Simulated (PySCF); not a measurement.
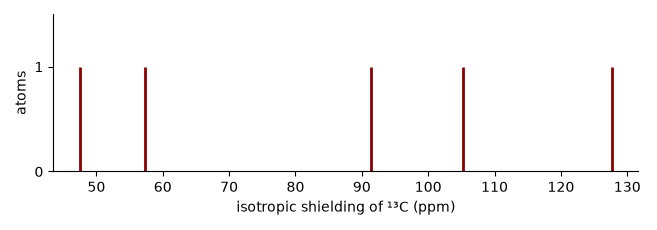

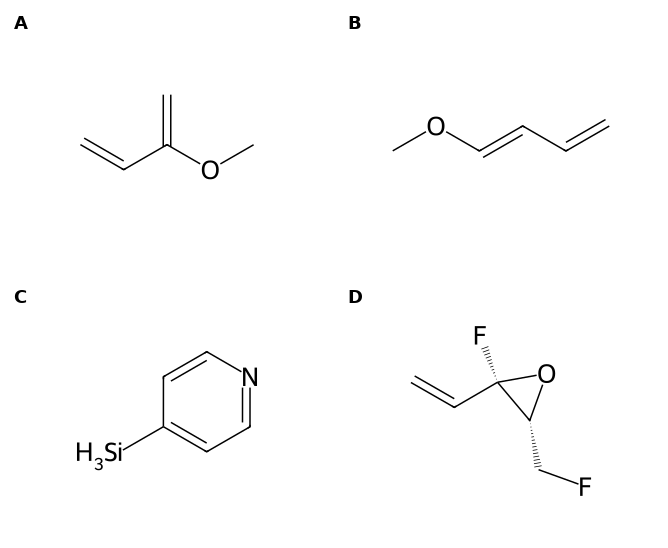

The sticks are computed shieldings of one of the molecules, for one fixed geometry (GFN2-xTB) with near-equal lines merged to their mean. Low shielding means a high chemical shift. Method: GIAO PBE0/pcSseg-1 NMR shielding, non-relativistic, gas phase (PySCF 2.14.0).

Question: Which molecule gives this pattern?

Answer: D, `C=C[C@@]1(F)O[C@@H]1CF`. Its 5 C atoms give lines at 47.5, 57.3, 91.4, 105.2, 127.6 ppm.

Run times: 4 timed runs behind this (PBE0/pcSseg-1 NMR shielding; inputs of 14 atoms) needed 9.7 to 20 s of wall time each, on one thread (processor not recorded).
